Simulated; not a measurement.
**Run report: AlSiH5O, molecular dynamics (part 1 of 3)**

The run: molecular dynamics of AlSiH5O. Method and program: RKS B3LYP/6-31G*.

It belongs to a series of runs on one base structure; here: dynamics from the start. Figures and captions count atoms from 1; the log counts them from 0 in places.

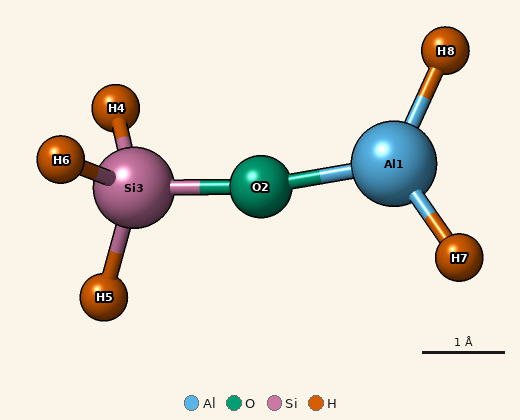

Figure 1. The input geometry (ball-and-stick view, seen at a tilt; atoms are numbered from 1 in the order of the input). Sticks mark near contacts.

The input:
```yaml
crystal:
  periodic: [false, false, false]
  atoms:
    - { symbol: Al, position_ang: [-0.001695, 0.00065, -0.188059] }
    - { symbol: O, position_ang: [-0.578706, -0.176327, 1.404709] }
    - { symbol: Si, position_ang: [-1.391148, -0.430041, 2.809515] }
    - { symbol: H, position_ang: [-2.636126, -1.214722, 2.576547] }
    - { symbol: H, position_ang: [-0.541941, -1.18845, 3.768656] }
    - { symbol: H, position_ang: [-1.764938, 0.870571, 3.430571] }
    - { symbol: H, position_ang: [1.540464, 0.296202, -0.382928] }
    - { symbol: H, position_ang: [-1.02891, -0.138583, -1.386011] }
basis:
  gaussian: { orbitals: "6-31G*" }
hamiltonian:
  xc: b3lyp
md:
  timestep: 0.5
  n_steps: 250
  ensemble: nvt_nose_hoover
  temperature: 200.0
  initial_velocities: maxwell_boltzmann
  seed: 795665
```

Launch command:
```bash
dft run input.yaml --threads 1 --pin off --max-ram 2048MiB --backend cpu --events-out ev --progress --plain --runs-dir out
```

The program's output:
```
Engine: dft, aarch64-unknown-linux-gnu
Functional definition: B3LYP
  parameter a0 = 0.2
  parameter ax = 0.72
  parameter ac = 0.81
  exchange = (1 - a0 - ax)*slater_x + ax*b88_x + a0*exact_x
  correlation = (1 - ac)*vwn_rpa_c + ac*lyp_c
651 factors; integrals over basis functions are off by at most 6.0e-4 eV
mean field evaluation 1: about -16599.5145 eV, gradient 5.7e1 eV
mean field evaluation 2: about -16572.9141 eV, gradient 1.2e2 eV
mean field evaluation 4: about -16605.1716 eV, gradient 1.5e0 eV
mean field evaluation 8: about -16605.1915 eV, gradient 5.5e-2 eV
mean field -16605.19150007 eV, -610.2295322243 hartree, gradient 4.3e-5 eV, S^2 0.000000; 0 other end points of the search recorded, 0 dependent functions left out
the calculation of the forces begins
reference -16605.19177589 eV, -610.2295423606 hartree; 20, 20 occupied and 43, 43 virtual orbitals, 651 factors
md step     0: t =     0.00 fs  T =   200.0 K  F+E_penalty+E_count = -16605.19150007 eV  E_kin = 0.155112 eV  conserved = -16605.03638807 eV  (23 SCF iters)
these checks for a lower state are left out or cut short: starts, cluster_reference, orbital_swaps, neighbouring_geometries, increment
651 factors; integrals over basis functions are off by at most 6.0e-4 eV
mean field evaluation 16: about -16605.1900 eV, gradient 2.9e-1 eV
mean field -16605.19037910 eV, -610.2294910298 hartree, gradient 1.0e-5 eV, S^2 0.000000; 0 other end points of the search recorded, 0 dependent functions left out
the calculation of the forces begins
reference -16605.19065495 eV, -610.2295011669 hartree; 20, 20 occupied and 43, 43 virtual orbitals, 651 factors
md step     1: t =     0.50 fs  T =   198.6 K  F+E_penalty+E_count = -16605.19037910 eV  E_kin = 0.153996 eV  conserved = -16605.03638295 eV  (21 SCF iters)
[... from here on the SCF iterations and repeated set-up lines of each step are left out, up to the last step ...]
md step     2: t =     1.00 fs  T =   194.3 K  F+E_penalty+E_count = -16605.18706597 eV  E_kin = 0.150698 eV  conserved = -16605.03636777 eV  (21 SCF iters)
md step     3: t =     1.50 fs  T =   187.6 K  F+E_penalty+E_count = -16605.18180156 eV  E_kin = 0.145457 eV  conserved = -16605.03634470 eV  (21 SCF iters)
md step     4: t =     2.00 fs  T =   178.8 K  F+E_penalty+E_count = -16605.17495218 eV  E_kin = 0.138637 eV  conserved = -16605.03631656 eV  (22 SCF iters)
md step     5: t =     2.50 fs  T =   168.5 K  F+E_penalty+E_count = -16605.16696428 eV  E_kin = 0.130680 eV  conserved = -16605.03628684 eV  (22 SCF iters)
md step     6: t =     3.00 fs  T =   157.4 K  F+E_penalty+E_count = -16605.15830997 eV  E_kin = 0.122056 eV  conserved = -16605.03625891 eV  (22 SCF iters)
md step     7: t =     3.50 fs  T =   146.0 K  F+E_penalty+E_count = -16605.14943238 eV  E_kin = 0.113205 eV  conserved = -16605.03623582 eV  (21 SCF iters)
md step     8: t =     4.00 fs  T =   134.7 K  F+E_penalty+E_count = -16605.14069783 eV  E_kin = 0.104491 eV  conserved = -16605.03621970 eV  (22 SCF iters)
md step     9: t =     4.50 fs  T =   124.0 K  F+E_penalty+E_count = -16605.13236210 eV  E_kin = 0.096169 eV  conserved = -16605.03621152 eV  (22 SCF iters)
md step    10: t =     5.00 fs  T =   113.9 K  F+E_penalty+E_count = -16605.12455523 eV  E_kin = 0.088370 eV  conserved = -16605.03621100 eV  (21 SCF iters)
md step    11: t =     5.50 fs  T =   104.6 K  F+E_penalty+E_count = -16605.11728641 eV  E_kin = 0.081104 eV  conserved = -16605.03621651 eV  (21 SCF iters)
md step    12: t =     6.00 fs  T =    95.8 K  F+E_penalty+E_count = -16605.11046856 eV  E_kin = 0.074287 eV  conserved = -16605.03622564 eV  (21 SCF iters)
md step    13: t =     6.50 fs  T =    87.4 K  F+E_penalty+E_count = -16605.10395710 eV  E_kin = 0.067776 eV  conserved = -16605.03623540 eV  (21 SCF iters)
md step    14: t =     7.00 fs  T =    79.2 K  F+E_penalty+E_count = -16605.09759735 eV  E_kin = 0.061421 eV  conserved = -16605.03624267 eV  (21 SCF iters)
md step    15: t =     7.50 fs  T =    71.1 K  F+E_penalty+E_count = -16605.09127279 eV  E_kin = 0.055106 eV  conserved = -16605.03624510 eV  (21 SCF iters)
md step    16: t =     8.00 fs  T =    62.9 K  F+E_penalty+E_count = -16605.08494481 eV  E_kin = 0.048794 eV  conserved = -16605.03624099 eV  (21 SCF iters)
md step    17: t =     8.50 fs  T =    54.9 K  F+E_penalty+E_count = -16605.07867870 eV  E_kin = 0.042552 eV  conserved = -16605.03622989 eV  (21 SCF iters)
md step    18: t =     9.00 fs  T =    47.1 K  F+E_penalty+E_count = -16605.07264985 eV  E_kin = 0.036552 eV  conserved = -16605.03621279 eV  (20 SCF iters)
md step    19: t =     9.50 fs  T =    40.1 K  F+E_penalty+E_count = -16605.06712825 eV  E_kin = 0.031063 eV  conserved = -16605.03619190 eV  (20 SCF iters)
md step    20: t =    10.00 fs  T =    34.1 K  F+E_penalty+E_count = -16605.06244362 eV  E_kin = 0.026411 eV  conserved = -16605.03617034 eV  (21 SCF iters)
md step    21: t =    10.50 fs  T =    29.6 K  F+E_penalty+E_count = -16605.05893633 eV  E_kin = 0.022934 eV  conserved = -16605.03615153 eV  (24 SCF iters)
md step    22: t =    11.00 fs  T =    27.0 K  F+E_penalty+E_count = -16605.05690295 eV  E_kin = 0.020923 eV  conserved = -16605.03613865 eV  (21 SCF iters)
md step    23: t =    11.50 fs  T =    26.5 K  F+E_penalty+E_count = -16605.05654647 eV  E_kin = 0.020582 eV  conserved = -16605.03613402 eV  (18 SCF iters)
md step    24: t =    12.00 fs  T =    28.3 K  F+E_penalty+E_count = -16605.05794052 eV  E_kin = 0.021984 eV  conserved = -16605.03613849 eV  (21 SCF iters)
md step    25: t =    12.50 fs  T =    32.3 K  F+E_penalty+E_count = -16605.06101493 eV  E_kin = 0.025059 eV  conserved = -16605.03615158 eV  (21 SCF iters)
md step    26: t =    13.00 fs  T =    38.2 K  F+E_penalty+E_count = -16605.06556388 eV  E_kin = 0.029606 eV  conserved = -16605.03617123 eV  (21 SCF iters)
md step    27: t =    13.50 fs  T =    45.5 K  F+E_penalty+E_count = -16605.07127596 eV  E_kin = 0.035317 eV  conserved = -16605.03619477 eV  (21 SCF iters)
md step    28: t =    14.00 fs  T =    53.9 K  F+E_penalty+E_count = -16605.07777757 eV  E_kin = 0.041823 eV  conserved = -16605.03621905 eV  (21 SCF iters)
md step    29: t =    14.50 fs  T =    62.8 K  F+E_penalty+E_count = -16605.08468258 eV  E_kin = 0.048740 eV  conserved = -16605.03624115 eV  (21 SCF iters)
md step    30: t =    15.00 fs  T =    71.8 K  F+E_penalty+E_count = -16605.09163876 eV  E_kin = 0.055720 eV  conserved = -16605.03625878 eV  (21 SCF iters)
md step    31: t =    15.50 fs  T =    80.6 K  F+E_penalty+E_count = -16605.09836434 eV  E_kin = 0.062483 eV  conserved = -16605.03627059 eV  (21 SCF iters)
md step    32: t =    16.00 fs  T =    88.8 K  F+E_penalty+E_count = -16605.10467025 eV  E_kin = 0.068840 eV  conserved = -16605.03627613 eV  (21 SCF iters)
md step    33: t =    16.50 fs  T =    96.3 K  F+E_penalty+E_count = -16605.11046728 eV  E_kin = 0.074701 eV  conserved = -16605.03627588 eV  (22 SCF iters)
md step    34: t =    17.00 fs  T =   103.2 K  F+E_penalty+E_count = -16605.11575896 eV  E_kin = 0.080069 eV  conserved = -16605.03627101 eV  (22 SCF iters)
md step    35: t =    17.50 fs  T =   109.6 K  F+E_penalty+E_count = -16605.12062282 eV  E_kin = 0.085019 eV  conserved = -16605.03626286 eV  (22 SCF iters)
md step    36: t =    18.00 fs  T =   115.6 K  F+E_penalty+E_count = -16605.12518525 eV  E_kin = 0.089674 eV  conserved = -16605.03625382 eV  (22 SCF iters)
md step    37: t =    18.50 fs  T =   121.4 K  F+E_penalty+E_count = -16605.12958946 eV  E_kin = 0.094178 eV  conserved = -16605.03624563 eV  (22 SCF iters)
md step    38: t =    19.00 fs  T =   127.2 K  F+E_penalty+E_count = -16605.13396520 eV  E_kin = 0.098656 eV  conserved = -16605.03624002 eV  (22 SCF iters)
md step    39: t =    19.50 fs  T =   133.1 K  F+E_penalty+E_count = -16605.13840015 eV  E_kin = 0.103196 eV  conserved = -16605.03623836 eV  (22 SCF iters)
md step    40: t =    20.00 fs  T =   139.0 K  F+E_penalty+E_count = -16605.14291802 eV  E_kin = 0.107821 eV  conserved = -16605.03624152 eV  (22 SCF iters)
md step    41: t =    20.50 fs  T =   145.0 K  F+E_penalty+E_count = -16605.14746565 eV  E_kin = 0.112478 eV  conserved = -16605.03624957 eV  (22 SCF iters)
md step    42: t =    21.00 fs  T =   150.9 K  F+E_penalty+E_count = -16605.15191240 eV  E_kin = 0.117036 eV  conserved = -16605.03626165 eV  (21 SCF iters)
md step    43: t =    21.50 fs  T =   156.4 K  F+E_penalty+E_count = -16605.15606289 eV  E_kin = 0.121301 eV  conserved = -16605.03627630 eV  (21 SCF iters)
md step    44: t =    22.00 fs  T =   161.2 K  F+E_penalty+E_count = -16605.15968147 eV  E_kin = 0.125040 eV  conserved = -16605.03629136 eV  (23 SCF iters)
md step    45: t =    22.50 fs  T =   165.1 K  F+E_penalty+E_count = -16605.16252631 eV  E_kin = 0.128013 eV  conserved = -16605.03630445 eV  (21 SCF iters)
md step    46: t =    23.00 fs  T =   167.6 K  F+E_penalty+E_count = -16605.16438676 eV  E_kin = 0.130009 eV  conserved = -16605.03631341 eV  (21 SCF iters)
md step    47: t =    23.50 fs  T =   168.8 K  F+E_penalty+E_count = -16605.16511734 eV  E_kin = 0.130884 eV  conserved = -16605.03631671 eV  (22 SCF iters)
md step    48: t =    24.00 fs  T =   168.4 K  F+E_penalty+E_count = -16605.16466156 eV  E_kin = 0.130580 eV  conserved = -16605.03631384 eV  (21 SCF iters)
md step    49: t =    24.50 fs  T =   166.5 K  F+E_penalty+E_count = -16605.16305999 eV  E_kin = 0.129136 eV  conserved = -16605.03630542 eV  (22 SCF iters)
md step    50: t =    25.00 fs  T =   163.3 K  F+E_penalty+E_count = -16605.16044093 eV  E_kin = 0.126677 eV  conserved = -16605.03629307 eV  (21 SCF iters)
md step    51: t =    25.50 fs  T =   159.1 K  F+E_penalty+E_count = -16605.15699523 eV  E_kin = 0.123392 eV  conserved = -16605.03627905 eV  (20 SCF iters)
md step    52: t =    26.00 fs  T =   154.1 K  F+E_penalty+E_count = -16605.15294113 eV  E_kin = 0.119494 eV  conserved = -16605.03626568 eV  (21 SCF iters)
md step    53: t =    26.50 fs  T =   148.5 K  F+E_penalty+E_count = -16605.14848749 eV  E_kin = 0.115191 eV  conserved = -16605.03625509 eV  (22 SCF iters)
md step    54: t =    27.00 fs  T =   142.7 K  F+E_penalty+E_count = -16605.14380258 eV  E_kin = 0.110650 eV  conserved = -16605.03624831 eV  (22 SCF iters)
md step    55: t =    27.50 fs  T =   136.6 K  F+E_penalty+E_count = -16605.13899663 eV  E_kin = 0.105979 eV  conserved = -16605.03624544 eV  (22 SCF iters)
md step    56: t =    28.00 fs  T =   130.5 K  F+E_penalty+E_count = -16605.13411978 eV  E_kin = 0.101231 eV  conserved = -16605.03624561 eV  (22 SCF iters)
md step    57: t =    28.50 fs  T =   124.3 K  F+E_penalty+E_count = -16605.12917489 eV  E_kin = 0.096409 eV  conserved = -16605.03624731 eV  (22 SCF iters)
md step    58: t =    29.00 fs  T =   118.0 K  F+E_penalty+E_count = -16605.12414013 eV  E_kin = 0.091493 eV  conserved = -16605.03624876 eV  (21 SCF iters)
md step    59: t =    29.50 fs  T =   111.5 K  F+E_penalty+E_count = -16605.11899560 eV  E_kin = 0.086464 eV  conserved = -16605.03624859 eV  (20 SCF iters)
md step    60: t =    30.00 fs  T =   104.9 K  F+E_penalty+E_count = -16605.11374600 eV  E_kin = 0.081329 eV  conserved = -16605.03624586 eV  (21 SCF iters)
md step    61: t =    30.50 fs  T =    98.2 K  F+E_penalty+E_count = -16605.10843570 eV  E_kin = 0.076131 eV  conserved = -16605.03624029 eV  (20 SCF iters)
md step    62: t =    31.00 fs  T =    91.5 K  F+E_penalty+E_count = -16605.10315345 eV  E_kin = 0.070958 eV  conserved = -16605.03623245 eV  (21 SCF iters)
md step    63: t =    31.50 fs  T =    85.0 K  F+E_penalty+E_count = -16605.09802563 eV  E_kin = 0.065936 eV  conserved = -16605.03622281 eV  (21 SCF iters)
md step    64: t =    32.00 fs  T =    78.9 K  F+E_penalty+E_count = -16605.09320390 eV  E_kin = 0.061216 eV  conserved = -16605.03621270 eV  (20 SCF iters)
md step    65: t =    32.50 fs  T =    73.4 K  F+E_penalty+E_count = -16605.08884646 eV  E_kin = 0.056955 eV  conserved = -16605.03620333 eV  (21 SCF iters)
md step    66: t =    33.00 fs  T =    68.7 K  F+E_penalty+E_count = -16605.08510011 eV  E_kin = 0.053299 eV  conserved = -16605.03619564 eV  (23 SCF iters)
md step    67: t =    33.50 fs  T =    64.9 K  F+E_penalty+E_count = -16605.08208508 eV  E_kin = 0.050369 eV  conserved = -16605.03619026 eV  (21 SCF iters)
md step    68: t =    34.00 fs  T =    62.2 K  F+E_penalty+E_count = -16605.07988518 eV  E_kin = 0.048250 eV  conserved = -16605.03618742 eV  (21 SCF iters)
md step    69: t =    34.50 fs  T =    60.6 K  F+E_penalty+E_count = -16605.07854405 eV  E_kin = 0.046986 eV  conserved = -16605.03618694 eV  (21 SCF iters)
md step    70: t =    35.00 fs  T =    60.1 K  F+E_penalty+E_count = -16605.07806741 eV  E_kin = 0.046585 eV  conserved = -16605.03618844 eV  (21 SCF iters)
md step    71: t =    35.50 fs  T =    60.6 K  F+E_penalty+E_count = -16605.07842978 eV  E_kin = 0.047024 eV  conserved = -16605.03619128 eV  (21 SCF iters)
md step    72: t =    36.00 fs  T =    62.2 K  F+E_penalty+E_count = -16605.07958428 eV  E_kin = 0.048257 eV  conserved = -16605.03619480 eV  (21 SCF iters)
md step    73: t =    36.50 fs  T =    64.8 K  F+E_penalty+E_count = -16605.08147342 eV  E_kin = 0.050229 eV  conserved = -16605.03619842 eV  (21 SCF iters)
md step    74: t =    37.00 fs  T =    68.2 K  F+E_penalty+E_count = -16605.08403883 eV  E_kin = 0.052884 eV  conserved = -16605.03620158 eV  (20 SCF iters)
md step    75: t =    37.50 fs  T =    72.4 K  F+E_penalty+E_count = -16605.08722910 eV  E_kin = 0.056172 eV  conserved = -16605.03620411 eV  (21 SCF iters)
md step    76: t =    38.00 fs  T =    77.4 K  F+E_penalty+E_count = -16605.09100327 eV  E_kin = 0.060053 eV  conserved = -16605.03620605 eV  (21 SCF iters)
md step    77: t =    38.50 fs  T =    83.2 K  F+E_penalty+E_count = -16605.09533000 eV  E_kin = 0.064497 eV  conserved = -16605.03620776 eV  (20 SCF iters)
md step    78: t =    39.00 fs  T =    89.6 K  F+E_penalty+E_count = -16605.10018134 eV  E_kin = 0.069476 eV  conserved = -16605.03620993 eV  (21 SCF iters)
md step    79: t =    39.50 fs  T =    96.6 K  F+E_penalty+E_count = -16605.10552141 eV  E_kin = 0.074954 eV  conserved = -16605.03621349 eV  (20 SCF iters)
md step    80: t =    40.00 fs  T =   104.3 K  F+E_penalty+E_count = -16605.11129152 eV  E_kin = 0.080874 eV  conserved = -16605.03621942 eV  (20 SCF iters)
md step    81: t =    40.50 fs  T =   112.4 K  F+E_penalty+E_count = -16605.11739465 eV  E_kin = 0.087138 eV  conserved = -16605.03622852 eV  (20 SCF iters)
md step    82: t =    41.00 fs  T =   120.7 K  F+E_penalty+E_count = -16605.12368311 eV  E_kin = 0.093599 eV  conserved = -16605.03624107 eV  (22 SCF iters)
md step    83: t =    41.50 fs  T =   129.0 K  F+E_penalty+E_count = -16605.12995412 eV  E_kin = 0.100055 eV  conserved = -16605.03625671 eV  (22 SCF iters)
md step    84: t =    42.00 fs  T =   137.0 K  F+E_penalty+E_count = -16605.13595627 eV  E_kin = 0.106256 eV  conserved = -16605.03627425 eV  (22 SCF iters)
md step    85: t =    42.50 fs  T =   144.3 K  F+E_penalty+E_count = -16605.14140839 eV  E_kin = 0.111921 eV  conserved = -16605.03629189 eV  (22 SCF iters)
md step    86: t =    43.00 fs  T =   150.6 K  F+E_penalty+E_count = -16605.14602850 eV  E_kin = 0.116769 eV  conserved = -16605.03630741 eV  (22 SCF iters)
md step    87: t =    43.50 fs  T =   155.4 K  F+E_penalty+E_count = -16605.14956835 eV  E_kin = 0.120552 eV  conserved = -16605.03631867 eV  (22 SCF iters)
md step    88: t =    44.00 fs  T =   158.7 K  F+E_penalty+E_count = -16605.15184675 eV  E_kin = 0.123088 eV  conserved = -16605.03632410 eV  (24 SCF iters)
md step    89: t =    44.50 fs  T =   160.3 K  F+E_penalty+E_count = -16605.15277489 eV  E_kin = 0.124287 eV  conserved = -16605.03632291 eV  (22 SCF iters)
md step    90: t =    45.00 fs  T =   160.1 K  F+E_penalty+E_count = -16605.15236881 eV  E_kin = 0.124160 eV  conserved = -16605.03631538 eV  (22 SCF iters)
md step    91: t =    45.50 fs  T =   158.4 K  F+E_penalty+E_count = -16605.15074606 eV  E_kin = 0.122822 eV  conserved = -16605.03630253 eV  (22 SCF iters)
md step    92: t =    46.00 fs  T =   155.3 K  F+E_penalty+E_count = -16605.14810792 eV  E_kin = 0.120470 eV  conserved = -16605.03628600 eV  (22 SCF iters)
md step    93: t =    46.50 fs  T =   151.3 K  F+E_penalty+E_count = -16605.14471079 eV  E_kin = 0.117356 eV  conserved = -16605.03626857 eV  (21 SCF iters)
md step    94: t =    47.00 fs  T =   146.7 K  F+E_penalty+E_count = -16605.14082895 eV  E_kin = 0.113750 eV  conserved = -16605.03625231 eV  (22 SCF iters)
md step    95: t =    47.50 fs  T =   141.7 K  F+E_penalty+E_count = -16605.13671897 eV  E_kin = 0.109907 eV  conserved = -16605.03623919 eV  (21 SCF iters)
md step    96: t =    48.00 fs  T =   136.7 K  F+E_penalty+E_count = -16605.13258791 eV  E_kin = 0.106031 eV  conserved = -16605.03623060 eV  (22 SCF iters)
md step    97: t =    48.50 fs  T =   131.8 K  F+E_penalty+E_count = -16605.12857102 eV  E_kin = 0.102257 eV  conserved = -16605.03622712 eV  (22 SCF iters)
md step    98: t =    49.00 fs  T =   127.2 K  F+E_penalty+E_count = -16605.12472190 eV  E_kin = 0.098640 eV  conserved = -16605.03622852 eV  (22 SCF iters)
md step    99: t =    49.50 fs  T =   122.7 K  F+E_penalty+E_count = -16605.12101630 eV  E_kin = 0.095157 eV  conserved = -16605.03623374 eV  (22 SCF iters)
md step   100: t =    50.00 fs  T =   118.3 K  F+E_penalty+E_count = -16605.11736917 eV  E_kin = 0.091724 eV  conserved = -16605.03624101 eV  (22 SCF iters)
md step   101: t =    50.50 fs  T =   113.8 K  F+E_penalty+E_count = -16605.11366274 eV  E_kin = 0.088226 eV  conserved = -16605.03624805 eV  (22 SCF iters)
md step   102: t =    51.00 fs  T =   109.0 K  F+E_penalty+E_count = -16605.10978207 eV  E_kin = 0.084550 eV  conserved = -16605.03625270 eV  (20 SCF iters)
md step   103: t =    51.50 fs  T =   104.0 K  F+E_penalty+E_count = -16605.10565166 eV  E_kin = 0.080622 eV  conserved = -16605.03625272 eV  (21 SCF iters)
md step   104: t =    52.00 fs  T =    98.6 K  F+E_penalty+E_count = -16605.10126901 eV  E_kin = 0.076440 eV  conserved = -16605.03624673 eV  (21 SCF iters)
md step   105: t =    52.50 fs  T =    93.0 K  F+E_penalty+E_count = -16605.09672684 eV  E_kin = 0.072096 eV  conserved = -16605.03623432 eV  (21 SCF iters)
md step   106: t =    53.00 fs  T =    87.4 K  F+E_penalty+E_count = -16605.09221974 eV  E_kin = 0.067785 eV  conserved = -16605.03621628 eV  (21 SCF iters)
```

Timing: the B3LYP/6-31G* dynamics run behind this (8 atoms in its input) took 7.9 min (wall time) on one thread of Arm Neoverse V2, with a peak memory of 0.11 GiB. The host was shared with other jobs. The program was a development build.
